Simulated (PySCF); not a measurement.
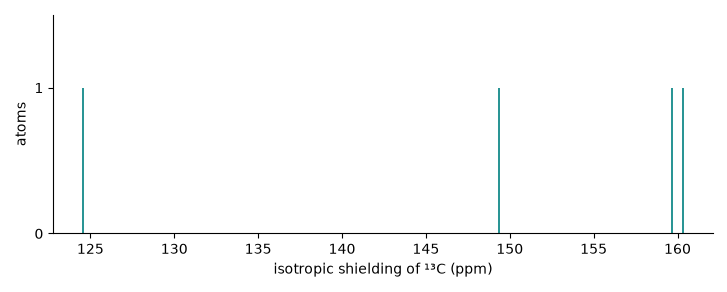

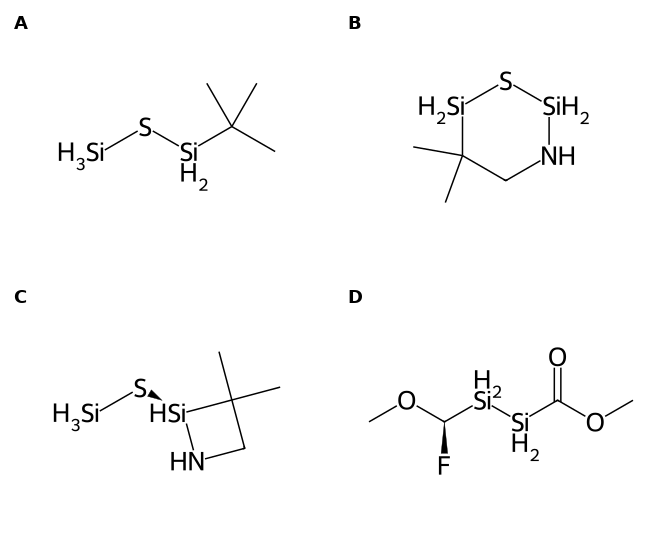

The sticks are computed shieldings of one of the molecules, for one fixed geometry (GFN2-xTB) with near-equal lines merged to their mean. Low shielding means a high chemical shift. Method: GIAO PBE0/pcSseg-1 NMR shielding, non-relativistic, gas phase (PySCF 2.14.0).

Match the spectrum to a structure.

C, `CC1(C)CN[Si@H]1S[SiH3]`. Its 4 C atoms give lines at 124.6, 149.3, 159.7, 160.3 ppm.

The geometry is semi-empirical. Around Si such bond lengths and angles can be off by a tenth of an ångström or more and by several degrees, and values that hang on the shape move with them.

Time and hardware: 4 timed runs behind this (PBE0/pcSseg-1 NMR shielding; inputs of 21 atoms) took 66 s to 1.8 min of wall time each, on one thread of Arm Neoverse N1. The hosts were shared with other jobs, which can slow a run.
